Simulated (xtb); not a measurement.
**GFN2-xTB run of C4H7Al (SMILES CC1=[C]([AlH2])C1)**

Aim: a geometry optimisation of C4H7Al. 

Program for the calculation: xtb 6.7.1 later snapshot.

6 further runs of the same task are left out: 6 set aside as unsound or not needed.

**1. The structure to begin with**

C4H7Al has 12 atoms, charge 0, and is taken as a singlet. As SMILES, `CC1=[C]([AlH2])C1`. The shape comes from a force field and isn't a relaxed structure. The run starts from this shape.

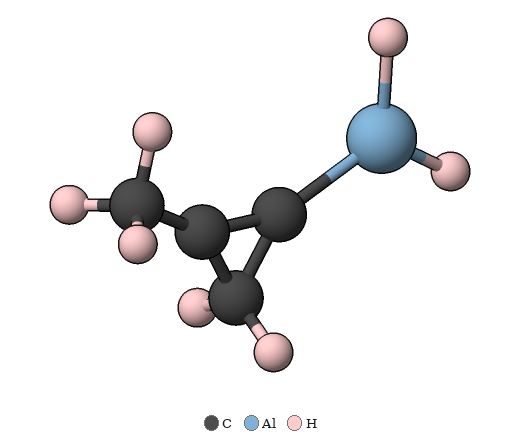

Viewed from a chosen angle; carbon dark grey, aluminium light blue, hydrogen pink.

**2. A structure relaxation at GFN2-xTB**

The input, start.xyz:

```xyz
12

C     -1.868700    -0.817800    -0.035600
C     -0.448100    -0.574900    -0.131500
C      0.691700     0.277700    -0.003900
Al     1.609200     2.021700     0.447800
C      0.842300    -1.063700    -0.418800
H     -2.139900    -1.562100     0.681400
H     -2.281200    -1.057500    -1.041300
H     -2.362300     0.186600     0.275700
H      0.613500     3.246800     0.949300
H      3.120000     2.200600     0.377100
H      1.045000    -1.181000    -1.461100
H      1.255600    -1.731400     0.395000
```

The run is started by

```
$ xtb start.xyz --gfn 2 --chrg 0 --opt tight --parallel 1 | tee start.out
```

Standard output:

```text
* xtb version 6.7.1
[...]
          :  # basis functions                  33          :
[...]
          :  # electrons                        26          :
[...]
          :  Hamiltonian                  GFN2-xTB          :
[...]
          :  net charge                          0          :
          :  unpaired electrons                  0          :
[...]
   *** convergence criteria satisfied after 14 iterations ***
[...]
   *** GEOMETRY OPTIMIZATION CONVERGED AFTER 11 ITERATIONS ***
[...]
   *** convergence criteria satisfied after 3 iterations ***
[...]
         ::                     SUMMARY                     ::
         :::::::::::::::::::::::::::::::::::::::::::::::::::::
         :: total energy             -13.105030693842 Eh    ::
         :: gradient norm              0.000177570992 Eh/a0 ::
         :: HOMO-LUMO gap              3.761447866110 eV    ::
         ::.................................................::
         :: SCC energy               -13.319227092771 Eh    ::
         :: -> isotropic ES            0.026781352230 Eh    ::
         :: -> anisotropic ES          0.006421656377 Eh    ::
         :: -> anisotropic XC         -0.002174905048 Eh    ::
         :: -> dispersion             -0.006285983847 Eh    ::
         :: repulsion energy           0.214196398929 Eh    ::
         :: add. restraining           0.000000000000 Eh    ::
         :: total charge              -0.000000000000 e     ::
         :::::::::::::::::::::::::::::::::::::::::::::::::::::
[...]
        13        2.0000           -0.3767480             -10.2518 (HOMO)
        14                         -0.2385173              -6.4904 (LUMO)
[...]
     #   Z          covCN         q      C6AA      α(0)
     1   6          3.752    -0.102    22.511     6.766
     2   6          2.939     0.037    27.160     8.547
     3   6          2.794    -0.135    31.427     9.183
     4  13          2.604     0.360    94.329    19.852
     5   6          3.800    -0.062    21.697     6.632
     6   1          0.924     0.058     2.220     2.330
     7   1          0.924     0.058     2.220     2.330
     8   1          0.925     0.053     2.281     2.362
     9   1          0.881    -0.152     7.808     4.374
    10   1          0.880    -0.144     7.404     4.260
    11   1          0.925     0.014     2.832     2.632
    12   1          0.925     0.013     2.834     2.633
[...]
     #   Z sym  total        # sym  WBO       # sym  WBO       # sym  WBO
 ---------------------------------------------------------------------------
     1   6      3.996 --     2      1.049     8      0.977     7      0.960
                             6      0.960
     2   6      3.956 --     3      1.785     1      1.049     5      0.973
                             4      0.129
     3   6      3.848 --     2      1.785     4      1.034     5      0.861
     4  13      3.097 --     3      1.034    10      0.903     9      0.901
                             2      0.129
     5   6      3.915 --    11      0.975    12      0.975     2      0.973
                             3      0.861
     6   1      0.997 --     1      0.960
     7   1      0.997 --     1      0.960
     8   1      0.997 --     1      0.977
     9   1      0.977 --     4      0.901
[...]
molecular dipole:
                 x           y           z       tot (Debye)
 q only:       -0.591      -0.357      -0.052
   full:       -0.646      -0.502      -0.090       2.091
molecular quadrupole (traceless):
[...]
          | TOTAL ENERGY              -13.105030693842 Eh   |
          | GRADIENT NORM               0.000177570992 Eh/α |
          | HOMO-LUMO GAP               3.761447866110 eV   |
           -------------------------------------------------
[...]
```

Standard error:

```text
normal termination of xtb
```

Run time: 0.058 s. Hardware: 1 thread of Arm Neoverse V2, shared host.

The path in brief:

```csv
step,energy from the first frame kept (eV)
0,0.0000
1,-0.9566
2,-1.1373
3,-1.0632
4,-1.1558
5,-1.1577
6,-1.1584
7,-1.1586
8,-1.1587
9,-1.1588
10,-1.1588
```

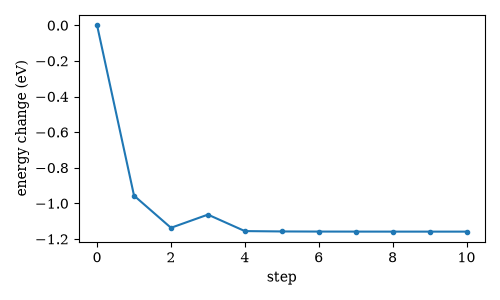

Energy along the run.

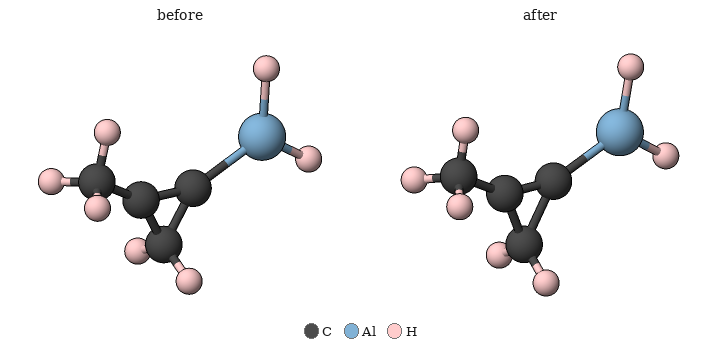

Before and after, at one scale.

After the run. Bond lengths: C1–C2 1.465 Å, C2–C3 1.321 Å, C3–Al4 1.944 Å, C2–C5 1.477 Å, C3–C5 1.557 Å, C1–H6 1.091 Å, C1–H7 1.091 Å, C1–H8 1.089 Å, Al4–H9 1.551 Å, Al4–H10 1.552 Å, C5–H11 1.085 Å, C5–H12 1.085 Å. Some angles: C1–C2–C3 150.8°, C1–C2–C5 141.8°, C3–C2–C5 67.3°, C2–C3–Al4 156.3°, C2–C3–C5 61.1°, Al4–C3–C5 142.6°, C2–C5–C3 51.6°, C2–C1–H6 109.9°, C2–C1–H7 109.9°, C2–C1–H8 110.8°.

**3. What came out**

Level: GFN2-xTB.

| quantity | value |
| --- | --- |
| total energy at the end | -13.10503 Eh |
| dipole moment | 2.09 D |
| HOMO energy | -10.25 eV |
| LUMO energy | -6.49 eV |
| HOMO–LUMO gap | 3.76 eV |
| dispersion energy | -16.50 kJ/mol |
| mean polarisability (D4 model) | 71.9 bohr³ |

In words: At the final geometry: Bond lengths: C1–C2 1.465 Å, C2–C3 1.321 Å, C3–Al4 1.944 Å, C2–C5 1.477 Å, C3–C5 1.557 Å, C1–H6 1.091 Å, C1–H7 1.091 Å, C1–H8 1.089 Å, Al4–H9 1.551 Å, Al4–H10 1.552 Å, C5–H11 1.085 Å, C5–H12 1.085 Å. Some angles: C1–C2–C3 150.8°, C1–C2–C5 141.8°, C3–C2–C5 67.3°, C2–C3–Al4 156.3°, C2–C3–C5 61.1°, Al4–C3–C5 142.6°, C2–C5–C3 51.6°, C2–C1–H6 109.9°, C2–C1–H7 109.9°, C2–C1–H8 110.8°. The optimisation took 11 steps and changed the energy by -1.159 eV. Mulliken charges run from -0.15 on H9 to +0.36 on Al4.
